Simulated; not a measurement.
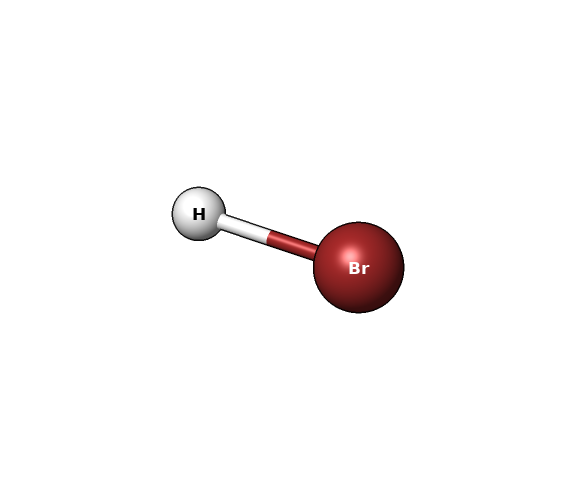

Figure made from data computed with an electronic-structure code.

The picture shows a molecular structure as a ball-and-stick model. Every bond is drawn as one stick, whatever its order.

Question: Give the formula.

Answer: HBr, 2 atoms: 1 hydrogen and 1 bromine.

Question: Count the bonded pairs by element.

Answer: 1 Br–H. Sticks follow a distance rule.

Question: Give the symmetry (Schoenflies symbol).

Answer: C∞v.

Time and hardware: the PBE0-D4/def2-TZVP relaxation behind this (2 atoms in its input) took 0.5 s of wall time on 4 threads of AMD EPYC 9R45. The host was shared with other jobs. The program was a development build.
